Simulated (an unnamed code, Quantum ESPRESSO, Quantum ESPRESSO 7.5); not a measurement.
## Charging honeycomb BAs, 2 layers, AB stacking

Wanted: the capacitance of honeycomb BAs, 2 layers, AB stacking by the effective screening medium.

Program: Quantum ESPRESSO 7.5. Level of theory: plane-wave DFT, PBEsol, GBRV ultrasoft pseudopotentials (geometry by the unnamed code with PAW datasets; geometry under PBE-D3(BJ)). Results are calculated unless marked as measured.

## (1) Set-up

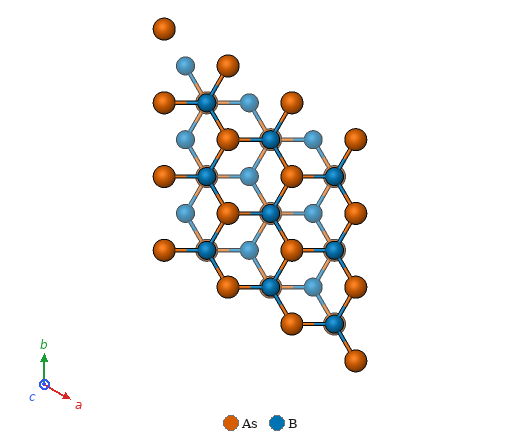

The cell as given, from above (arsenic orange, boron blue). 3×3×1 cells are drawn. Bonds to atoms that aren't drawn are left out. Some periodic images of atoms are drawn too.

The cell holds 4 atoms: 2 As and 2 B. Its edges and angles: a = 3.390 Å, b = 3.390 Å, c = 19.300 Å, α = 90.0°, β = 90.0°, γ = 120.0°. It derives from BAs. Vacuum lies along c.

This sheet is a model structure: its symmetry is held, and its stability is not tested here.

## (2) Relaxation with the unnamed code

The geometry comes first, from a plane-wave PAW code, so that the later runs on this slab share one structure.

The input, input.yaml:

```yaml
crystal:
  lattice:
    - [3.39, 0.0, 0.0]
    - [-1.695, 2.9358261188, 0.0]
    - [0.0, 0.0, 19.3]
  atoms:
    - { symbol: As, position: [0.6666666667, 0.3333333333, 0.414507772] }
    - { symbol: B, position: [0.3333333333, 0.6666666667, 0.414507772] }
    - { symbol: As, position: [0.0, 0.0, 0.585492228] }
    - { symbol: B, position: [0.6666666667, 0.3333333333, 0.585492228] }
kpoints:
  mp_grid: { grid: [12, 12, 1] }
hamiltonian:
  xc: pbe
  dispersion: d3bj
scf:
  occupations: { method: fermi_dirac, width: 0.05 }
  convergence: { dr2_threshold: 1.0e-08 }
efield:
  axis: 3
  dipole_correction: true
  ramp_position: 0.97
  ramp_width: 0.04
relax:
  f_tol: 0.01
  cell: { fix: [c, alpha, beta] }
output:
  write_potential: true
  write_density: true
  volumetric_format: npy
```

On the command line:

```
> dft run input.yaml --threads 4 --pin off --max-ram 8192MiB --backend cpu --events-out ev --progress --plain --runs-dir out
```

Numbers of over 12 decimals in the logs are rounded to 6 here.

The program printed:

```text
Warning: relax.cell: scf.convergence.dr2_threshold = 1e-8 eV is looser than the 4e-10 eV advised for a relaxation that steers and ends on the stress (1e-10 eV for each atom of the cell: 4). What an SCF threshold leaves in a stress goes as its square root, and in the free energy as the threshold itself, and one threshold admits the most on a small cell: [figures from the program's tests cut] Set scf.convergence.dr2_threshold to 4e-10 eV or tighter. The threshold is an SCF's pass mark: one that does not reach it within its budget of iterations ends unconverged, or closes short of it on a stop that the run arms, and scf.convergence.dr2_threshold's page says what that costs each kind of run
Engine: dft, aarch64-unknown-linux-gnu
Pseudopotentials: kind: paw
Pseudopotential: As, paw, valence charge 15, recommended cutoff 420 eV (normal), As.paw
Pseudopotential: B, paw, valence charge 3, recommended cutoff 420 eV (normal), B.paw
Functional definition: PBE
  parameter kappa = 0.804
  parameter beta = 0.066725
  exchange = pbe_x(kappa = kappa, mu = beta*pi^2/3)
  correlation = pbe_c(beta = beta)
Crystal: 4 atoms, lattice volume = 192.082 Å³
Basis set: ecut = 420 eV, 3761 PW (Γ), exchange–correlation on 48×48×270 points (8 copies of the dense FFT grid, shifted against one another)
Bands: 22, of which v1, the nominal top of the filled ones, is band 18 counted from 1 (17 counted from 0)
Symmetry: 6 space group operations
Space group: P3m1 (ITA 156), of the structure as read, at distance tolerance 5.8e-5 Å
k-points: 19 of 144 (time reversal used)
Non-local potential: As, projectors of the file, l = 0: 2, l = 1: 2, l = 2: 3, l = 3: 1
Non-local potential: B, projectors of the file, l = 0: 2, l = 1: 2, l = 2: 1
PAW form: soft (Blöchl's): semilocal exchange-correlation on the pseudo side does not see the compensation charge
PAW one-centre angular grid: As, 590 points (default); XC on 64 Gauss nodes
PAW one-centre angular grid: B, 110 points (default); XC on 64 Gauss nodes
Initial density: superposition of atomic densities (neutral atoms: chi_scale 0, normalization atom), corrected by the library's trained network
Initial wavefunctions: pseudopotential atomic-orbital guess
Functional: x = pbe(κ = 0.804, μ = 0.219515), c = pbe(β = 0.066725)
SCF iter   1: F=—  HF=-10023.360758 eV  |F-HF|=—  |Δ(HF+E_count)|=         —  Δρ=2.21e-3  dr2=1.74e-2  ethr=1.77e-3  p=-0.000 e·Å  D=-3.00e-5 V/Å  ΔV_dip=0.00 eV  dr2_dipole=2.63e-3  V_vac-E_F(+/−)=4.63/4.63 eV  ⟨swp⟩=6.5  Hψ=2120  notcnv=0
efield: sawtooth ramp at fractional position 0.9700 (set: `efield.ramp_position`, or a place that a band, a saddle search or an elastic batch's reference lends), width 0.0400; the density the first Hamiltonian is built on has a dipole p = -0.000 e·Å; the dipole correction subtracts the counter field D = -3.00e-5 V/Å, which shifts the + side's vacuum level by +0.00 eV against the − side's; the planar-averaged density in the ramp window peaks in size at 4.7e-5 e/Å³
preconditioner: auto → none  [insulator: Δε(μ)=0.707 eV  Ē_g=9.527 eV  σ=0.050 eV  W_gap=1.00  n_scr=12 (ndim 8)  ℏωp=10.7 eV  f_vac=0.625  D(μ)=0.00/eV (n_scr^D=0)  ε∞_Penn≈2.3]
SCF iter   2: F=—  HF=-10023.366131 eV  |F-HF|=—  |Δ(HF+E_count)|=   5.37e-3  Δρ=1.32e-3  dr2=3.43e-2  ethr=4.83e-5  p=-0.037 e·Å  D=-3.52e-2 V/Å  ΔV_dip=0.68 eV  dr2_dipole=1.41e-2  V_vac-E_F(+/−)=5.06/4.38 eV  ⟨swp⟩=2.8  Hψ=806  notcnv=0
SCF iter   3: F=—  HF=-10023.360948 eV  |F-HF|=—  |Δ(HF+E_count)|=   5.18e-3  Δρ=7.34e-4  dr2=7.71e-3  ethr=4.83e-5  p=0.000 e·Å  D=4.01e-4 V/Å  ΔV_dip=-0.01 eV  dr2_dipole=3.03e-3  V_vac-E_F(+/−)=4.67/4.67 eV  ⟨swp⟩=2.9  Hψ=763  notcnv=0
SCF iter   4: F=—  HF=-10023.359687 eV  |F-HF|=—  |Δ(HF+E_count)|=   1.26e-3  Δρ=3.35e-4  dr2=4.58e-4  ethr=2.14e-5  p=-0.009 e·Å  D=-8.73e-3 V/Å  ΔV_dip=0.17 eV  dr2_dipole=1.08e-4  V_vac-E_F(+/−)=4.76/4.59 eV  ⟨swp⟩=1.5  Hψ=573  notcnv=0
SCF iter   5: F=—  HF=-10023.359778 eV  |F-HF|=—  |Δ(HF+E_count)|=   9.12e-5  Δρ=1.29e-4  dr2=5.91e-5  ethr=1.27e-6  p=-0.011 e·Å  D=-1.04e-2 V/Å  ΔV_dip=0.20 eV  dr2_dipole=2.32e-6  V_vac-E_F(+/−)=4.80/4.60 eV  ⟨swp⟩=2.0  Hψ=519  notcnv=0
SCF iter   6: F=—  HF=-10023.359803 eV  |F-HF|=—  |Δ(HF+E_count)|=   2.50e-5  Δρ=3.38e-5  dr2=1.33e-6  ethr=1.64e-7  p=-0.011 e·Å  D=-1.07e-2 V/Å  ΔV_dip=0.21 eV  dr2_dipole=3.72e-8  V_vac-E_F(+/−)=4.80/4.59 eV  ⟨swp⟩=2.0  Hψ=519  notcnv=0
SCF iter   7: F=—  HF=-10023.359799 eV  |F-HF|=—  |Δ(HF+E_count)|=   4.04e-6  Δρ=1.14e-5  dr2=2.28e-7  ethr=3.68e-9  p=-0.011 e·Å  D=-1.06e-2 V/Å  ΔV_dip=0.20 eV  dr2_dipole=5.41e-9  V_vac-E_F(+/−)=4.80/4.59 eV  ⟨swp⟩=2.8  Hψ=930  notcnv=0
SCF iter   8: F=—  HF=-10023.359799 eV  |F-HF|=—  |Δ(HF+E_count)|=   3.82e-7  Δρ=3.52e-6  dr2=1.49e-8  ethr=6.32e-10  p=-0.011 e·Å  D=-1.06e-2 V/Å  ΔV_dip=0.20 eV  dr2_dipole=8.69e-10  V_vac-E_F(+/−)=4.80/4.59 eV  ⟨swp⟩=2.0  Hψ=566  notcnv=0
SCF iter   9: F=-10023.359799 eV  HF=-10023.359799 eV  |F-HF|=4.53e-9  |Δ(HF+E_count)|=   9.45e-9  Δρ=7.29e-7  dr2=6.90e-10  ethr=2.78e-11  p=-0.011 e·Å  D=-1.06e-2 V/Å  ΔV_dip=0.20 eV  dr2_dipole=1.25e-12  V_vac-E_F(+/−)=4.80/4.59 eV  ⟨swp⟩=8.3  Hψ=2505  notcnv=0
SCF 1 converged in 9 iterations: F = -10023.359799 eV  dr2 = 6.90e-10
  greatest PAW one-centre occupation: 0.999 electrons in one spin orbital (limit 2), on the As atom at site 0 (counted from 0), in its partial waves of l = 2
relax step   1: F+E_penalty+E_count = -10023.35979938 eV  Δ(F+E_penalty+E_count) = +0.000e0 eV  max|allowed force component| = 2.531e-1 eV/Å  Δτ_max = 0.0000 Å  P = -0.391 GPa  Ω = 192.082 Å³  fix = [c, alpha, beta]  reactions: c +0.678 GPa  (9 SCF iters, accepted)
Crystal: 4 atoms, lattice volume = 190.796 Å³
Initial density: handed on by an earlier stage of this run
Initial wavefunctions: those handed on with the density
iter 1 solved again at ethr=7.77e-4 eV; its pass at ethr=3.10e-3 eV (dr2=2.80e-1 eV) is discarded
SCF iter   1: F=—  HF=-10023.459818 eV  |F-HF|=—  |Δ(HF+E_count)|=         —  Δρ=1.12e-2  dr2=2.88e-1  ethr=7.77e-4  p=-0.011 e·Å  D=-1.06e-2 V/Å  ΔV_dip=0.20 eV  dr2_dipole=4.44e-4  V_vac-E_F(+/−)=4.77/4.57 eV  ⟨swp⟩=1.0  Hψ=2496  notcnv=0
[...]
SCF iter   3: F=—  HF=-10023.404738 eV  |F-HF|=—  |Δ(HF+E_count)|=   2.30e-4  Δρ=3.02e-4  dr2=3.94e-4  ethr=4.01e-6  p=-0.009 e·Å  D=-8.24e-3 V/Å  ΔV_dip=0.16 eV  dr2_dipole=1.37e-4  V_vac-E_F(+/−)=4.69/4.53 eV  ⟨swp⟩=2.0  Hψ=509  notcnv=0
SCF iter   4: F=—  HF=-10023.404679 eV  |F-HF|=—  |Δ(HF+E_count)|=   5.93e-5  Δρ=1.71e-4  dr2=6.72e-5  ethr=1.09e-6  p=-0.005 e·Å  D=-4.93e-3 V/Å  ΔV_dip=0.10 eV  dr2_dipole=4.42e-6  V_vac-E_F(+/−)=4.66/4.56 eV  ⟨swp⟩=2.0  Hψ=506  notcnv=0
SCF iter   5: F=—  HF=-10023.404675 eV  |F-HF|=—  |Δ(HF+E_count)|=   3.92e-6  Δρ=7.45e-5  dr2=5.15e-6  ethr=1.87e-7  p=-0.006 e·Å  D=-5.46e-3 V/Å  ΔV_dip=0.11 eV  dr2_dipole=4.87e-9  V_vac-E_F(+/−)=4.66/4.55 eV  ⟨swp⟩=2.0  Hψ=500  notcnv=0
SCF iter   6: F=—  HF=-10023.404669 eV  |F-HF|=—  |Δ(HF+E_count)|=   6.05e-6  Δρ=2.80e-5  dr2=6.90e-7  ethr=1.43e-8  p=-0.006 e·Å  D=-5.50e-3 V/Å  ΔV_dip=0.11 eV  dr2_dipole=1.50e-9  V_vac-E_F(+/−)=4.66/4.55 eV  ⟨swp⟩=2.1  Hψ=585  notcnv=0
SCF iter   7: F=—  HF=-10023.404670 eV  |F-HF|=—  |Δ(HF+E_count)|=   7.51e-7  Δρ=5.77e-6  dr2=3.17e-8  ethr=1.92e-9  p=-0.006 e·Å  D=-5.51e-3 V/Å  ΔV_dip=0.11 eV  dr2_dipole=8.75e-11  V_vac-E_F(+/−)=4.66/4.55 eV  ⟨swp⟩=2.3  Hψ=602  notcnv=0
SCF iter   8: F=-10023.404670 eV  HF=-10023.404670 eV  |F-HF|=3.80e-10  |Δ(HF+E_count)|=   3.49e-8  Δρ=9.67e-7  dr2=9.09e-10  ethr=2.78e-11  p=-0.006 e·Å  D=-5.50e-3 V/Å  ΔV_dip=0.11 eV  dr2_dipole=3.14e-12  V_vac-E_F(+/−)=4.66/4.55 eV  ⟨swp⟩=8.3  Hψ=2509  notcnv=0
SCF 3 converged in 8 iterations: F = -10023.404670 eV  dr2 = 9.09e-10
relax step   3: F+E_penalty+E_count = -10023.40466988 eV  Δ(F+E_penalty+E_count) = -1.885e-3 eV  max|allowed force component| = 5.155e-3 eV/Å  Δτ_max = 0.0301 Å  P = +0.010 GPa  Ω = 189.906 Å³  energy of the carried Pulay correction = +3.943e-4 eV  fix = [c, alpha, beta]  reactions: c -0.021 GPa  (8 SCF iters, accepted)
Initial wavefunctions: pseudopotential atomic-orbital guess (no wavefunctions were taken with the density)
iter 1 solved again at ethr=9.22e-8 eV; its pass at ethr=3.10e-3 eV (dr2=3.32e-5 eV) is discarded
SCF iter   1: F=—  HF=-10023.404304 eV  |F-HF|=—  |Δ(HF+E_count)|=         —  Δρ=1.10e-5  dr2=2.60e-8  ethr=9.22e-8  p=-0.006 e·Å  D=-5.50e-3 V/Å  ΔV_dip=0.11 eV  dr2_dipole=5.00e-13  V_vac-E_F(+/−)=4.66/4.55 eV  ⟨swp⟩=4.4  Hψ=3571  notcnv=0
efield: sawtooth ramp at fractional position 0.9700 (set: `efield.ramp_position`, or a place that a band, a saddle search or an elastic batch's reference lends), width 0.0400; the density the first Hamiltonian is built on has a dipole p = -0.006 e·Å; the dipole correction subtracts the counter field D = -5.50e-3 V/Å, which shifts the + side's vacuum level by +0.11 eV against the − side's; the planar-averaged density in the ramp window peaks in size at 4.2e-7 e/Å³
preconditioner: auto → none  [insulator: Δε(μ)=0.651 eV  Ē_g=9.606 eV  σ=0.050 eV  W_gap=1.00  n_scr=12 (ndim 8)  ℏωp=10.8 eV  f_vac=0.605  D(μ)=0.00/eV (n_scr^D=0)  ε∞_Penn≈2.3]
SCF iter   2: F=—  HF=-10023.404295 eV  |F-HF|=—  |Δ(HF+E_count)|=   9.23e-6  Δρ=5.75e-6  dr2=9.68e-9  ethr=2.78e-11  p=-0.006 e·Å  D=-5.50e-3 V/Å  ΔV_dip=0.11 eV  dr2_dipole=4.56e-11  V_vac-E_F(+/−)=4.66/4.55 eV  ⟨swp⟩=8.4  Hψ=3146  notcnv=0
SCF iter   3: F=-10023.404295 eV  HF=-10023.404295 eV  |F-HF|=1.76e-9  |Δ(HF+E_count)|=   4.85e-8  Δρ=1.92e-6  dr2=3.49e-9  ethr=2.69e-11  p=-0.006 e·Å  D=-5.50e-3 V/Å  ΔV_dip=0.11 eV  dr2_dipole=5.89e-10  V_vac-E_F(+/−)=4.66/4.55 eV  ⟨swp⟩=6.1  Hψ=2542  notcnv=0
SCF 4 converged in 3 iterations: F = -10023.404295 eV  dr2 = 3.49e-9
relax step   4: F+E_penalty+E_count = -10023.40429491 eV  Δ(F+E_penalty+E_count) = +3.750e-4 eV  max|allowed force component| = 5.157e-3 eV/Å  Δτ_max = 0.0000 Å  P = +0.008 GPa  Ω = 189.906 Å³  fix = [c, alpha, beta]  reactions: c -0.023 GPa  stress off target by 2.28e-2 GPa on what of the cell is left free  SCF on the basis re-selected at this cell (its energy is not comparable with the rows above)  (3 SCF iters)
basis re-selected at this cell: Δ(F+E_penalty+E_count) = +3.750e-4 eV, ΔP = -0.002 GPa vs the last step (what re-selecting the basis moved, of the pressure what is left beyond the Pulay correction that the steps carried, after the strain that the cell walked since its last selection, with what the two solves' SCF thresholds leave and, on support functions, any second-order correction that the steps lacked; it is no m [...]
WARN: The output density's exchange-correlation potential varies sharply where the density is thin. Do not read a vacuum level from v_tot or v_xc, or from such a field of the output density. On a cell that repeats whose density bears no net charge and no dipole along the vacuum's axis use v_es (v_loc + v_h of the components); under efield.dipole_correction with no amplitude use v_es + v_field, which holds any externa [...]
SCF converged after 3 iterations
Free energy (F): -10023.404295 eV
Harris-Foulkes:  -10023.404295 eV  (|F-HF|=1.76e-9)
Internal energy: -10023.404260 eV  (E = F + TS)
E sigma→0 (E₀):  -10023.404277 eV
Entropy (-TS):   -0.000035 eV (-0.009 meV/atom)
Fermi energy:    -0.099307 eV
Dipole field:    D = -0.005530 V/Å  (p = -0.005804 e·Å, saw-weighted, corrected)
Work function:   Φ+ = 4.6610 eV   Φ− = 4.5543 eV
Levels:          The Fermi level and band energies are counted from a zero that moves with the ramp; work functions are not
--- Per-component energies (eV) ---
  E_band       = -822.709368
  E_kinetic    = 299.683498
  E_local      = -21043.397433  (includes V_loc(G=0)·N_el)
  E_nonlocal   = -1315.084857
  E_hartree    = 10506.420218
  E_xc         = -219.945360
  E_vxc        = -231.224095  (∫ρ·V_xc dr)
  E_paw        = -3830.298797  (= ΣΔE_a)
  E_vpaw       = 454.432532  (= ΣTr[D̂ρ^β])
  E_aug_tail   = 0.000008  (compensation charges beyond the density's cutoff)
  E_efield     = 0.000016  (sawtooth field / dipole correction)
  E_vefield    = 0.041738  (∫n·V_field dr)
  E_ewald      = 5579.969532
  E_disp       = -0.751083  (pairwise vdW)
  E_smearing   = -0.000035  (= −TS)
  E_closure    = 0.000000  (closes the sum)
  Σ components = -10023.404295   (vs F -10023.404295, Δ=0.00e0)
--- Forces (eV/Å), atoms counted from 1 ---
  atom   1  As     0.00000000    -0.00000000     0.00147518
  atom   2  B      0.00000000     0.00000000     0.00398245
  atom   3  As     0.00000000    -0.00000000    -0.00515080
  atom   4  B      0.00000000     0.00000000    -0.00028128
  max |Σ_I F_I| component: 2.55e-5 eV/Å
--- Stress (GPa, compression-positive) ---
        0.022817      -0.000000       0.000000
       -0.000000       0.022817       0.000000
        0.000000       0.000000      -0.022855
  P = ⅓ Tr σ = 0.0076 GPa (0.076 kbar)
--- Band table (eV; the first three rows and the last of 19) ---
  k-point 0: bands = [... 14 lower, -2.0094, -2.0094, -1.8764, -1.8764, 3.2583, 3.3608, 3.5848, 3.9792]
  k-point 1: bands = [... 14 lower, -2.6513, -2.5053, -2.2261, -2.0851, 3.3861, 3.4931, 3.7021, 4.0901]
  k-point 2: bands = [... 14 lower, -3.8770, -3.2405, -2.7250, -2.5717, 3.1493, 3.3949, 3.7775, 4.4208]
  k-point 18: bands = [... 14 lower, -6.5254, -6.3924, -0.8543, -0.4288, 0.2218, 0.7349, 5.7069, 6.0990]
--- Relaxed structure (3 steps of the walk, 3 accepted, 1 SCFs on fresh bases) ---
  F+E_penalty+E_count = -10023.40429491 eV   max|allowed force component| = 5.157e-3 eV/Å   (the final SCF, on the basis selected at the relaxed cell)
  cell:  # Å, volume = 189.9055 Å³
    - [3.370737, 0.0, 0]
    - [-1.685368, 2.919143, 0]
    - [0, 0, 19.3]
  atoms:
    - { symbol: As, position: [0.666667, 0.333333, 0.407262] }
    - { symbol: B, position: [0.333333, 0.666667, 0.404636] }
    - { symbol: As, position: [2.5613515536156895e-17, -9.251858538489117e-17, 0.595301] }
    - { symbol: B, position: [0.666667, 0.333333, 0.592801] }
```

Wall time 7.2 s (4 threads of Arm Neoverse V2, shared host); peak memory 0.47 GiB.

Step by step:

```csv
step,energy less that of the first step (eV),largest force component (eV/Å),pressure (GPa),volume (Å³)
1,0.0000,0.2531,-0.39,192.08
2,-0.0430,0.0415,-0.25,190.80
3,-0.0449,0.0052,0.01,189.91
4*,-0.0445,0.0052,0.01,189.91
```

Relaxation steps marked * repeat the geometry before them on a plane-wave basis chosen anew for their cell, so energy and pressure can jump there.

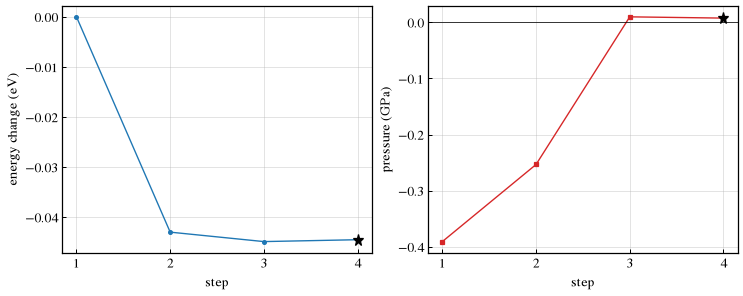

Energy and pressure along the relaxation. Stars mark steps on a basis chosen anew.

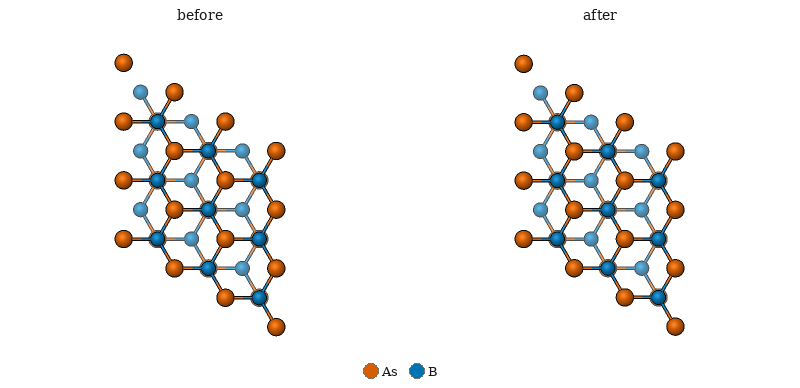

The structure before and after the relaxation, drawn at the same scale. Bonds to atoms that aren't drawn are left out.

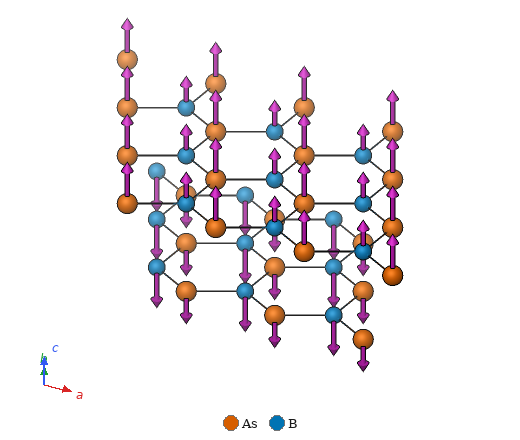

Displacements in the relaxation, exaggerated, measured against the changing cell; the longest in the cell stands for 0.19 Å. Bonds to atoms that aren't drawn are left out. 3×3×1 cells are drawn. Some periodic images of atoms are drawn too.

```csv
cell as run,before,after,change
a (Å),3.390,3.371,-0.6 %
b (Å),3.390,3.371,-0.6 %
```

The atoms that moved most (Å, along periodic axes as changes of fractional coordinates times the final cell, across vacuum about the mean position):

```csv
atom,dx,dy,dz,length
B2,0.000,0.000,-0.191,0.191
As3,0.000,0.000,0.189,0.189
B4,0.000,0.000,0.141,0.141
As1,0.000,0.000,-0.140,0.140
```

The relaxed structure:

```xyz
4
Lattice="3.3707 0.0000 0.0000 -1.6854 2.9191 0.0000 0.0000 0.0000 19.3000" Properties=species:S:1:pos:R:3
As    1.6854    0.9730    7.8602
B     0.0000    1.9461    7.8095
As    0.0000    0.0000   11.4893
B     1.6854    0.9730   11.4411
```

This step gave:

```
free energy                                                      : -10023.4043 eV
Fermi energy                                                     : -0.09931 eV
gap by band count                                                : 0.6506 eV
symmetry operations                                              : 6
dipole along the normal                                          : -0.005804 e·Å
vacuum level at the upper face over a Fermi level inside the gap : 4.661 eV
vacuum level at the lower face over a Fermi level inside the gap : 4.554 eV
```

[end of part 1 of 4]

[Logs are printed without paths, hosts, clocks, repeated set-up lines and the standing remarks that a program may print on its own settings, such as how far it seeks lower states.]

[Hosts, paths, dates, database ids (printed as entryN), source tags and the programs' standing remarks are cut or masked in the printed files.]

[Maps of the electrostatic potential energy from the unnamed code leave out the sawtooth potential of an applied field or a dipole correction, so their vacuum need not be flat; planar profiles and work functions include it.]
